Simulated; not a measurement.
# Rb2W: a trial structure relaxed, part 2 of 2

Where does this trial cell of Rb2W go when cell and atoms are let free?

DFT PBE, scalar-relativistic, plane waves, PAW. The steps go on from the part before.

### Step 4. Coarse relaxation, continued

The end of the coarse run is made exact in the group found at a tolerance of 0.06 Å and reduced to its primitive cell.

Contents of input.yaml:

```yaml
crystal:
  lattice:
    - [3.0233311027, 0.0, 0.0]
    - [0.0, 3.0233311027, 0.0]
    - [0.0, 0.0, 11.1042887044]
  atoms:
    - { symbol: Rb, position: [0.0, 0.0, 0.7970006847] }
    - { symbol: Rb, position: [0.0, 0.0, 0.2029993153] }
    - { symbol: W, position: [0.0, 0.0, 0.5] }
basis:
  ecutwfc: 420
kpoints:
  mp_grid: { grid: [6, 6, 2] }
hamiltonian:
  xc: pbe
scf:
  occupations: { method: gaussian, width: 0.1 }
  lower_state_search: "off"
output:
  forces: true
  stress: true
  eigenvalues: true
relax:
  adjacent_minimum: "off"
  f_tol: 0.04
  max_steps: 70
  cell: { stress_tol: 0.4 }
```

Command:

```sh
dft run input.yaml --threads 1 --pin off --max-ram 2048MiB --backend cpu --events-out ev --progress --plain --runs-dir out
```

What it wrote (excerpt; [...] marks lines left out):

```text
[...]
relax step   4: F+E_penalty+E_count = -16913.35397346 eV  Δ(F+E_penalty+E_count) = +2.338e-4 eV  max|allowed force component| = 1.178e-2 eV/Å  Δτ_max = 0.0000 Å  P = +0.037 GPa  Ω = 97.222 Å³  stress off target by 1.51e-1 GPa  SCF on the basis re-selected at this cell (its energy is not [...]
SCF converged after 6 iterations
Free energy (F): -16913.353973 eV
[...]
E sigma→0 (E₀):  -16913.341033 eV
Entropy (-TS):   -0.025881 eV (-8.627 meV/atom)
Fermi energy:    8.974050 eV
[...]
--- Forces (eV/Å), atoms counted from 1 ---
  atom   1  Rb     0.00000000     0.00000000    -0.01178134
  atom   2  Rb     0.00000000     0.00000000     0.01178134
  atom   3  W      0.00000000     0.00000000     0.00000000
[...]
--- Stress (GPa, compression-positive) ---
       -0.020070       0.000000       0.000000
        0.000000      -0.020070       0.000000
        0.000000       0.000000       0.151177
  P = ⅓ Tr σ = 0.0370 GPa (0.370 kbar)
--- Band table (eV; the first three rows and the last of 20) ---
  k-point 0: bands = ["-64.8738", "-29.0574", "-28.8438", "-28.8438", "-20.8054", "-20.7993", "-4.8046", "-4.6446", "-3.2146", "-3.2146", "-3.2111", "-3.2111", "3.8686", "6.9759", "7.0059", "8.1481", "8.6069", "10.1898", "10.3633", "10.8944"]
[...]
--- Relaxed structure (3 steps of the walk, 3 accepted, 1 SCFs on fresh bases) ---
  F+E_penalty+E_count = -16913.35397346 eV   max|allowed force component| = 1.178e-2 eV/Å   (the final SCF, on the basis selected at the relaxed cell)
  cell:  # Å, volume = 97.2224 Å³
    - [2.9908800884144564, 0.0, 0.0]
    - [0.0, 2.9908800884144564, 0.0]
    - [0.0, 0.0, 10.86846470960468]
  atoms:
    - { symbol: Rb, position: [3.9813906395070223e-35, 2.3888343837042138e-35, 0.7966045660842522] }
    - { symbol: Rb, position: [3.9813906395070223e-35, -7.962781279014045e-36, 0.20339543391574796] }
    - { symbol: W, position: [-7.962781279014045e-35, -1.592556255802809e-35, 0.5] }
```

It took 3.2 s on 1 thread of AMD EPYC 9B45 (Zen 5), shared host; peak memory 0.44 GiB.

### Step 5. Relaxation on the finer mesh

The end of the coarse run is made exact in the group found at a tolerance of 0.06 Å and reduced to its primitive cell.

Contents of input.yaml:

```yaml
crystal:
  lattice:
    - [2.9908800884, 0.0, 0.0]
    - [0.0, 2.9908800884, 0.0]
    - [0.0, 0.0, 10.8684647096]
  atoms:
    - { symbol: Rb, position: [0.0, 0.0, 0.7966045661] }
    - { symbol: Rb, position: [0.0, 0.0, 0.2033954339] }
    - { symbol: W, position: [0.0, 0.0, 0.5] }
basis:
  ecutwfc: 420
kpoints:
  mp_grid: { grid: [16, 16, 4] }
hamiltonian:
  xc: pbe
scf:
  occupations: { method: gaussian, width: 0.1 }
output:
  forces: true
  stress: true
  eigenvalues: true
relax:
  adjacent_minimum: "off"
  f_tol: 0.01
  max_steps: 80
  cell: { stress_tol: 0.05 }
```

Command:

```sh
dft run input.yaml --threads 1 --pin off --max-ram 2048MiB --backend cpu --events-out ev --progress --plain --runs-dir out
```

What it wrote:

```text
Warning: RAYON_NUM_THREADS=1 ignored (pool sized by the plan → 1); use --threads N
[... 9 set-up lines as earlier in the session ...]
Crystal: 3 atoms, lattice volume = 97.222 Å³
Basis set: ecut = 420 eV, 1841 PW (Γ), exchange–correlation on 40×40×150 points (8 copies of the dense FFT grid, shifted against one another)
Bands: 20, of which v1, the nominal top of the filled ones, is band 16 counted from 1 (15 counted from 0)
[... 1 set-up line as earlier in the session ...]
Space group: P4/mmm (ITA 123), of the structure as read, at distance tolerance 4.6e-5 Å
k-points: 135 of 1024
[... 8 set-up lines as earlier in the session ...]
SCF iter   1: F=—  HF=-16913.435906 eV  |F-HF|=—  |Δ(HF+E_count)|=         —  Δρ=1.10e-2  dr2=1.81e0  ethr=1.77e-3  ⟨swp⟩=6.0  Hψ=15046  notcnv=0
preconditioner: auto → Kerker (q_TF=auto, 2.267 Å⁻¹)  [metal: Δε(μ)=0.003 eV  Ē_g=9.883 eV  σ=0.100 eV  W_gap=0.02  n_scr=18 (ndim 8)  ℏωp=16.8 eV  f_vac=0.000  D(μ)=3.71/eV (n_scr^D=28)]
SCF iter   2: F=—  HF=-16913.374433 eV  |F-HF|=—  |Δ(HF+E_count)|=   6.15e-2  Δρ=5.15e-3  dr2=4.28e-1  ethr=1.77e-3  ⟨swp⟩=1.0  Hψ=3781  notcnv=0
SCF iter   3: F=—  HF=-16913.346028 eV  |F-HF|=—  |Δ(HF+E_count)|=   2.84e-2  Δρ=1.46e-3  dr2=2.04e-2  ethr=1.34e-3  ⟨swp⟩=1.1  Hψ=2718  notcnv=0
SCF iter   4: F=—  HF=-16913.343197 eV  |F-HF|=—  |Δ(HF+E_count)|=   2.83e-3  Δρ=4.03e-4  dr2=5.15e-4  ethr=6.38e-5  ⟨swp⟩=1.3  Hψ=2780  notcnv=0
SCF iter   5: F=—  HF=-16913.343154 eV  |F-HF|=—  |Δ(HF+E_count)|=   4.31e-5  Δρ=9.81e-5  dr2=2.06e-5  ethr=1.61e-6  ⟨swp⟩=2.3  Hψ=3828  notcnv=0
SCF iter   6: F=—  HF=-16913.342811 eV  |F-HF|=—  |Δ(HF+E_count)|=   3.42e-4  Δρ=2.57e-5  dr2=6.79e-7  ethr=6.45e-8  ⟨swp⟩=2.1  Hψ=4078  notcnv=0
SCF iter   7: F=—  HF=-16913.342812 eV  |F-HF|=—  |Δ(HF+E_count)|=   6.49e-7  Δρ=8.40e-6  dr2=2.75e-7  ethr=3.13e-10  ⟨swp⟩=7.3  Hψ=13466  notcnv=0
SCF iter   8: F=-16913.342812 eV  HF=-16913.342812 eV  |F-HF|=2.28e-9  |Δ(HF+E_count)|=   3.43e-8  Δρ=1.88e-6  dr2=7.49e-9  ethr=3.13e-10  ⟨swp⟩=3.0  Hψ=9679  notcnv=0
SCF 1 converged in 8 iterations: F = -16913.342812 eV  dr2 = 7.49e-9
relax step   1: F+E_penalty+E_count = -16913.34281175 eV  Δ(F+E_penalty+E_count) = +0.000e0 eV  max|allowed force component| = 3.684e-2 eV/Å  Δτ_max = 0.0000 Å  P = +0.002 GPa  Ω = 97.222 Å³  (8 SCF iters, dr2 threshold 1.00e-7 eV, accepted)
Crystal: 3 atoms, lattice volume = 97.304 Å³
Basis set: ecut = 420 eV, 1849 PW (Γ), exchange–correlation on 40×40×150 points (8 copies of the dense FFT grid, shifted against one another)
[... 2 set-up lines as earlier in the session ...]
iter 1 solved again at ethr=7.19e-4 eV; its pass at ethr=3.10e-3 eV (dr2=2.30e-1 eV) is discarded
SCF iter   1: F=—  HF=-16913.354191 eV  |F-HF|=—  |Δ(HF+E_count)|=         —  Δρ=4.31e-3  dr2=2.34e-1  ethr=7.19e-4  ⟨swp⟩=1.0  Hψ=15499  notcnv=0
preconditioner: auto → Kerker (q_TF=auto, 2.267 Å⁻¹)  [metal: Δε(μ)=0.007 eV  Ē_g=9.897 eV  σ=0.100 eV  W_gap=0.04  n_scr=18 (ndim 8)  ℏωp=16.8 eV  f_vac=0.000  D(μ)=4.07/eV (n_scr^D=36)]
SCF iter   2: F=—  HF=-16913.346879 eV  |F-HF|=—  |Δ(HF+E_count)|=   7.31e-3  Δρ=1.38e-3  dr2=3.82e-2  ethr=7.19e-4  ⟨swp⟩=1.0  Hψ=2700  notcnv=0
SCF iter   3: F=—  HF=-16913.345241 eV  |F-HF|=—  |Δ(HF+E_count)|=   1.64e-3  Δρ=4.20e-4  dr2=1.27e-3  ethr=1.19e-4  ⟨swp⟩=1.0  Hψ=2700  notcnv=0
SCF iter   4: F=—  HF=-16913.345139 eV  |F-HF|=—  |Δ(HF+E_count)|=   1.02e-4  Δρ=1.43e-4  dr2=6.35e-5  ethr=3.96e-6  ⟨swp⟩=1.0  Hψ=2702  notcnv=0
SCF iter   5: F=—  HF=-16913.344799 eV  |F-HF|=—  |Δ(HF+E_count)|=   3.40e-4  Δρ=3.28e-5  dr2=3.31e-6  ethr=1.99e-7  ⟨swp⟩=2.1  Hψ=3941  notcnv=0
SCF iter   6: F=-16913.344799 eV  HF=-16913.344799 eV  |F-HF|=2.10e-8  |Δ(HF+E_count)|=   1.52e-8  Δρ=6.83e-6  dr2=1.08e-7  ethr=9.37e-10  ⟨swp⟩=7.1  Hψ=13523  notcnv=0
SCF 2 converged in 6 iterations: F = -16913.344799 eV  dr2 = 1.08e-7
relax step   2: F+E_penalty+E_count = -16913.34479911 eV  Δ(F+E_penalty+E_count) = -1.987e-3 eV  max|allowed force component| = 2.785e-2 eV/Å  Δτ_max = 0.0148 Å  P = -0.057 GPa  Ω = 97.304 Å³  energy of the carried Pulay correction = -4.758e-6 eV  (6 SCF iters, dr2 threshold 3.00e-7 eV, accepted)
Crystal: 3 atoms, lattice volume = 97.722 Å³
Basis set: ecut = 420 eV, 1857 PW (Γ), exchange–correlation on 40×40×150 points (8 copies of the dense FFT grid, shifted against one another)
iter 1 solved again at ethr=1.04e-3 eV; its pass at ethr=3.10e-3 eV (dr2=3.33e-1 eV) is discarded
SCF iter   1: F=—  HF=-16913.358833 eV  |F-HF|=—  |Δ(HF+E_count)|=         —  Δρ=4.69e-3  dr2=3.18e-1  ethr=1.04e-3  ⟨swp⟩=1.0  Hψ=15625  notcnv=0
preconditioner: auto → Kerker (q_TF=auto, 2.265 Å⁻¹)  [metal: Δε(μ)=0.011 eV  Ē_g=9.873 eV  σ=0.100 eV  W_gap=0.06  n_scr=18 (ndim 8)  ℏωp=16.8 eV  f_vac=0.000  D(μ)=3.77/eV (n_scr^D=28)]
SCF iter   2: F=—  HF=-16913.348095 eV  |F-HF|=—  |Δ(HF+E_count)|=   1.07e-2  Δρ=1.98e-3  dr2=1.05e-2  ethr=9.94e-4  ⟨swp⟩=1.0  Hψ=2700  notcnv=0
SCF iter   3: F=—  HF=-16913.346534 eV  |F-HF|=—  |Δ(HF+E_count)|=   1.56e-3  Δρ=9.89e-4  dr2=5.82e-3  ethr=3.27e-5  ⟨swp⟩=1.9  Hψ=2932  notcnv=0
SCF iter   4: F=—  HF=-16913.345597 eV  |F-HF|=—  |Δ(HF+E_count)|=   9.37e-4  Δρ=3.64e-4  dr2=6.43e-4  ethr=1.82e-5  ⟨swp⟩=2.2  Hψ=3239  notcnv=0
SCF iter   5: F=—  HF=-16913.345534 eV  |F-HF|=—  |Δ(HF+E_count)|=   6.31e-5  Δρ=9.76e-5  dr2=8.56e-5  ethr=2.01e-6  ⟨swp⟩=2.0  Hψ=3086  notcnv=0
SCF iter   6: F=—  HF=-16913.345190 eV  |F-HF|=—  |Δ(HF+E_count)|=   3.44e-4  Δρ=3.11e-5  dr2=3.29e-6  ethr=2.68e-7  ⟨swp⟩=1.9  Hψ=3279  notcnv=0
SCF iter   7: F=—  HF=-16913.345189 eV  |F-HF|=—  |Δ(HF+E_count)|=   9.98e-7  Δρ=7.31e-6  dr2=1.51e-7  ethr=1.03e-8  ⟨swp⟩=1.4  Hψ=2865  notcnv=0
SCF iter   8: F=-16913.345189 eV  HF=-16913.345189 eV  |F-HF|=1.16e-9  |Δ(HF+E_count)|=   2.40e-8  Δρ=1.54e-6  dr2=3.46e-9  ethr=1.51e-10  ⟨swp⟩=6.2  Hψ=12015  notcnv=0
SCF 3 converged in 8 iterations: F = -16913.345189 eV  dr2 = 3.46e-9
relax step   3: F+E_penalty+E_count = -16913.34518943 eV  Δ(F+E_penalty+E_count) = -3.903e-4 eV  max|allowed force component| = 9.636e-3 eV/Å  Δτ_max = 0.0290 Å  P = -0.010 GPa  Ω = 97.722 Å³  energy of the carried Pulay correction = -2.894e-5 eV  (8 SCF iters, dr2 threshold 4.85e-8 eV, accepted)
Crystal: 3 atoms, lattice volume = 97.481 Å³
iter 1 solved again at ethr=1.33e-4 eV; its pass at ethr=3.10e-3 eV (dr2=4.27e-2 eV) is discarded
SCF iter   1: F=—  HF=-16913.347354 eV  |F-HF|=—  |Δ(HF+E_count)|=         —  Δρ=1.75e-3  dr2=4.39e-2  ethr=1.33e-4  ⟨swp⟩=1.0  Hψ=13336  notcnv=0
preconditioner: auto → Kerker (q_TF=auto, 2.266 Å⁻¹)  [metal: Δε(μ)=0.017 eV  Ē_g=9.881 eV  σ=0.100 eV  W_gap=0.10  n_scr=18 (ndim 8)  ℏωp=16.8 eV  f_vac=0.000  D(μ)=3.86/eV (n_scr^D=28)]
SCF iter   2: F=—  HF=-16913.346070 eV  |F-HF|=—  |Δ(HF+E_count)|=   1.28e-3  Δρ=6.23e-4  dr2=8.07e-3  ethr=1.33e-4  ⟨swp⟩=1.0  Hψ=2700  notcnv=0
SCF iter   3: F=—  HF=-16913.345718 eV  |F-HF|=—  |Δ(HF+E_count)|=   3.51e-4  Δρ=2.16e-4  dr2=2.23e-4  ethr=2.52e-5  ⟨swp⟩=1.0  Hψ=2700  notcnv=0
SCF iter   4: F=—  HF=-16913.345696 eV  |F-HF|=—  |Δ(HF+E_count)|=   2.27e-5  Δρ=5.17e-5  dr2=8.33e-6  ethr=6.96e-7  ⟨swp⟩=1.4  Hψ=2772  notcnv=0
SCF iter   5: F=—  HF=-16913.345358 eV  |F-HF|=—  |Δ(HF+E_count)|=   3.38e-4  Δρ=1.48e-5  dr2=1.84e-7  ethr=2.60e-8  ⟨swp⟩=2.0  Hψ=4348  notcnv=0
SCF iter   6: F=—  HF=-16913.345356 eV  |F-HF|=—  |Δ(HF+E_count)|=   1.84e-6  Δρ=3.22e-6  dr2=1.65e-8  ethr=5.75e-10  ⟨swp⟩=2.1  Hψ=4163  notcnv=0
SCF iter   7: F=-16913.345356 eV  HF=-16913.345356 eV  |F-HF|=1.91e-9  |Δ(HF+E_count)|=   7.05e-9  Δρ=1.07e-6  dr2=4.07e-9  ethr=2.31e-11  ⟨swp⟩=5.6  Hψ=10594  notcnv=0
SCF 4 converged in 7 iterations: F = -16913.345356 eV  dr2 = 4.07e-9
relax step   4: F+E_penalty+E_count = -16913.34535628 eV  Δ(F+E_penalty+E_count) = -1.668e-4 eV  max|allowed force component| = 3.515e-4 eV/Å  Δτ_max = 0.0096 Å  P = +0.001 GPa  Ω = 97.481 Å³  energy of the carried Pulay correction = -1.501e-5 eV  (7 SCF iters, dr2 threshold 7.38e-9 eV, accepted)
[... 1 set-up line as earlier in the session ...]
iter 1 solved again at ethr=2.00e-6 eV; its pass at ethr=3.10e-3 eV (dr2=6.39e-4 eV) is discarded
SCF iter   1: F=—  HF=-16913.345696 eV  |F-HF|=—  |Δ(HF+E_count)|=         —  Δρ=3.90e-5  dr2=1.68e-7  ethr=2.00e-6  ⟨swp⟩=2.9  Hψ=21578  notcnv=0
eigensolver tolerance schedule: the retry pair's looser diagonalisation over-reported the residual by 3794.48 of it (diagonalisation noise at an unbounded share of the residual, at the tolerance the schedule requests for it); recorded, not acted on — ethr = c·dr2/N_el stays at c = 1.0e-1
preconditioner: auto → Kerker (q_TF=auto, 2.266 Å⁻¹)  [metal: Δε(μ)=0.005 eV  Ē_g=9.869 eV  σ=0.100 eV  W_gap=0.03  n_scr=18 (ndim 8)  ℏωp=16.8 eV  f_vac=0.000  D(μ)=3.82/eV (n_scr^D=28)]
SCF iter   2: F=—  HF=-16913.345365 eV  |F-HF|=—  |Δ(HF+E_count)|=   3.31e-4  Δρ=2.02e-5  dr2=1.55e-7  ethr=5.26e-10  ⟨swp⟩=3.2  Hψ=6167  notcnv=0
SCF iter   3: F=—  HF=-16913.345368 eV  |F-HF|=—  |Δ(HF+E_count)|=   2.58e-6  Δρ=1.23e-5  dr2=1.04e-8  ethr=4.86e-10  ⟨swp⟩=1.0  Hψ=2700  notcnv=0
SCF iter   4: F=—  HF=-16913.345369 eV  |F-HF|=—  |Δ(HF+E_count)|=   1.57e-6  Δρ=1.34e-6  dr2=1.09e-9  ethr=3.25e-11  ⟨swp⟩=2.1  Hψ=3845  notcnv=0
SCF iter   5: F=—  HF=-16913.345369 eV  |F-HF|=—  |Δ(HF+E_count)|=   1.68e-8  Δρ=2.36e-7  dr2=2.25e-10  ethr=3.40e-12  ⟨swp⟩=1.0  Hψ=2705  notcnv=0
SCF iter   6: F=-16913.345369 eV  HF=-16913.345369 eV  |F-HF|=3.64e-12  |Δ(HF+E_count)|=  1.09e-11  Δρ=1.00e-7  dr2=1.49e-11  ethr=1.00e-12  ⟨swp⟩=5.5  Hψ=13399  notcnv=0
SCF 5 converged in 6 iterations: F = -16913.345369 eV  dr2 = 1.49e-11
relax step   5: F+E_penalty+E_count = -16913.34536913 eV  Δ(F+E_penalty+E_count) = -1.285e-5 eV  max|allowed force component| = 3.182e-4 eV/Å  Δτ_max = 0.0000 Å  P = +0.001 GPa  Ω = 97.481 Å³  stress off target by 3.38e-3 GPa  SCF on the basis re-selected at this cell (its energy is not comparable with the rows above)  (6 SCF iters)
basis re-selected at this cell: Δ(F+E_penalty+E_count) = -1.285e-5 eV, ΔP = -0.000 GPa vs the last step (what re-selecting the basis moved, of the pressure what is left beyond the Pulay correction that the steps carried, after the strain that the cell walked since its last selection, with what the two solves' SCF thresholds leave and, on support functions, any second-order correction that the steps lacked; it is no measure of the basis error at this ecutwfc). This SCF's stress stands 3.38e-3 GPa from its target on what of the cell is left free (relax.cell.stress_tol is 5.00e-2 GPa) and its largest allowed force component is 3.18e-4 eV/Å (relax.f_tol is 1.00e-2 eV/Å): within both
SCF converged after 6 iterations
Free energy (F): -16913.345369 eV
Harris-Foulkes:  -16913.345369 eV  (|F-HF|=3.64e-12)
Internal energy: -16913.326276 eV  (E = F + TS)
E sigma→0 (E₀):  -16913.335823 eV
Entropy (-TS):   -0.019093 eV (-6.364 meV/atom)
Fermi energy:    8.899135 eV
--- Per-component energies (eV) ---
  E_band       = -379.177870
  E_kinetic    = 830.502105
  E_local      = -2917.495398  (includes V_loc(G=0)·N_el)
  E_nonlocal   = 350.157922
  E_hartree    = 1032.120198
  E_xc         = -524.505117
  E_vxc        = -508.140121  (∫ρ·V_xc dr)
  E_paw        = -13798.412677  (= ΣΔE_a)
  E_vpaw       = -198.442806  (= ΣTr[D̂ρ^β])
  E_aug_tail   = -0.000061  (compensation charges beyond the density's cutoff)
  E_ewald      = -1885.693247
  E_smearing   = -0.019093  (= −TS)
  E_closure    = 0.000000  (closes the sum)
  Σ components = -16913.345369   (vs F -16913.345369, Δ=0.00e0)
--- Forces (eV/Å), atoms counted from 1 ---
  atom   1  Rb    -0.00000000     0.00000000     0.00031817
  atom   2  Rb     0.00000000     0.00000000    -0.00031817
  atom   3  W     -0.00000000     0.00000000     0.00000000
  max |Σ_I F_I| component: 5.42e-20 eV/Å
--- Stress (GPa, compression-positive) ---
        0.002987       0.000000       0.000000
        0.000000       0.002987       0.000000
        0.000000       0.000000      -0.003385
  P = ⅓ Tr σ = 0.0009 GPa (0.009 kbar)
--- Band table (eV; the first three rows and the last of 135) ---
  k-point 0: bands = ["-65.0171", "-29.2029", "-28.9722", "-28.9722", "-20.8151", "-20.8099", "-4.8184", "-4.6734", "-3.1648", "-3.1648", "-3.1618", "-3.1618", "3.7322", "6.8172", "6.9518", "8.0922", "8.4964", "10.1548", "10.2786", "10.8104"]
  k-point 1: bands = ["-65.0171", "-29.2029", "-28.9722", "-28.9722", "-20.8147", "-20.8104", "-4.8046", "-4.6881", "-3.1650", "-3.1650", "-3.1616", "-3.1616", "3.7484", "6.8172", "6.9336", "7.8333", "8.9011", "9.9378", "10.3327", "10.8102"]
  k-point 2: bands = ["-65.0171", "-29.2029", "-28.9722", "-28.9722", "-20.8140", "-20.8111", "-4.7858", "-4.7078", "-3.1652", "-3.1652", "-3.1615", "-3.1615", "3.7648", "6.8172", "6.9124", "7.6953", "9.3598", "9.5861", "10.3497", "10.8100"]
  k-point 134: bands = ["-64.9791", "-29.3079", "-29.3079", "-29.1287", "-19.7944", "-19.7927", "-5.7710", "-5.7710", "-5.7618", "-5.7618", "-3.6913", "-3.6590", "6.3969", "8.0967", "8.1101", "8.1101", "8.3492", "9.5094", "11.8780", "11.8780"]
--- Relaxed structure (4 steps of the walk, 4 accepted, 1 SCFs on fresh bases) ---
  F+E_penalty+E_count = -16913.34536913 eV   max|allowed force component| = 3.182e-4 eV/Å   (the final SCF, on the basis selected at the relaxed cell)
  cell:  # Å, volume = 97.4812 Å³
    - [2.9785160263113033, -6.263553009466885e-35, 0.0]
    - [-6.263553009466885e-35, 2.9785160263113033, 0.0]
    - [0.0, 0.0, 10.988062207904084]
  atoms:
    - { symbol: Rb, position: [2.1716009762256877e-35, 1.2157611642962347e-35, 0.7961731741621197] }
    - { symbol: Rb, position: [2.1716009762256877e-35, -3.940743084270553e-36, 0.20382682583788025] }
    - { symbol: W, position: [-4.3432019524513764e-35, -8.216868558691792e-36, 0.5] }
```

Run time: 19 s. Hardware: 1 thread of AMD EPYC 9B45 (Zen 5), shared host; peak memory 0.57 GiB.

Step by step:

```
step  E - E(step 1) (eV/cell)  largest force component (eV/Å)  pressure (GPa)  volume (Å³)
   1                   0.0000                          0.0368            0.00        97.22
   2                  -0.0020                          0.0278           -0.06        97.30
   3                  -0.0024                          0.0096           -0.01        97.72
   4                  -0.0025                          0.0004            0.00        97.48
   5                  -0.0026                          0.0003            0.00        97.48
```

Step 1 is the start. Step 5 repeats the geometry before it on a plane-wave basis chosen anew for that cell, so its energy need not be comparable with the rows above.

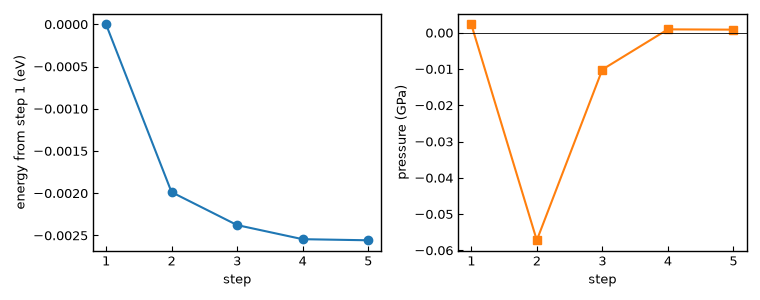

Energy and pressure along the relaxation.

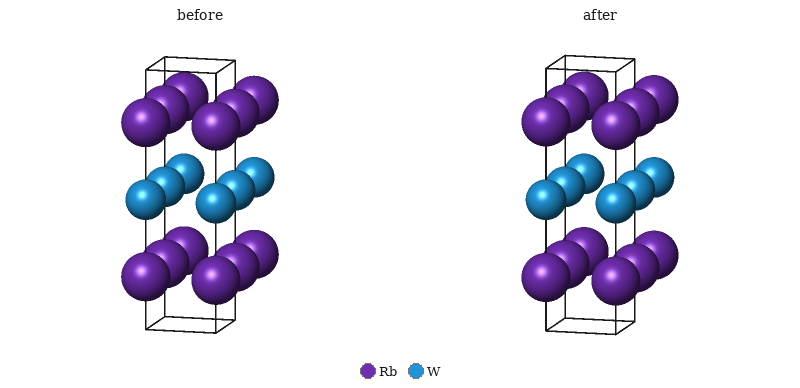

The structure before (left) and after (right) the relaxation, drawn at the same scale.

|  | before | after | change |
| --- | --- | --- | --- |
| a (Å) | 2.991 | 2.979 | -0.4 % |
| b (Å) | 2.991 | 2.979 | -0.4 % |
| c (Å) | 10.868 | 10.988 | +1.1 % |
| volume (Å³/atom) | 32.41 | 32.49 | +0.3 % |
| shortest distance (Å) | 2.991 | 2.979 | -0.4 % |
| space group (0.01 Å) | P4/mmm | P4/mmm | same |

The run keeps the 16 symmetry operations of the start, so it could not have lowered the symmetry.

### Step 6. Summary of results

This closing draws on all 2 parts. Changes of volume or cell count from the first structure of part 1.

| quantity | value |
| --- | --- |
| symmetry at the end (tolerance 0.05 Å) | space group P4/mmm (No. 123) |
| conventional cell | a = 2.979 Å, b = 2.979 Å, c = 10.988 Å, α = 90.00°, β = 90.00°, γ = 90.00° |
| volume | 32.49 Å³/atom |
| energy over the elements | +2.06 eV/atom |
| gap on the mesh | none (metal) |

In words: The space group P4/mmm (No. 123) is kept, and the volume per atom shrinks by 53.4 % from the first guess. With a positive formation energy it can't be a ground state. No finished test with a distortion of lower symmetry is shown, so the end may be a saddle point. The runs treat W without spin-orbit coupling.
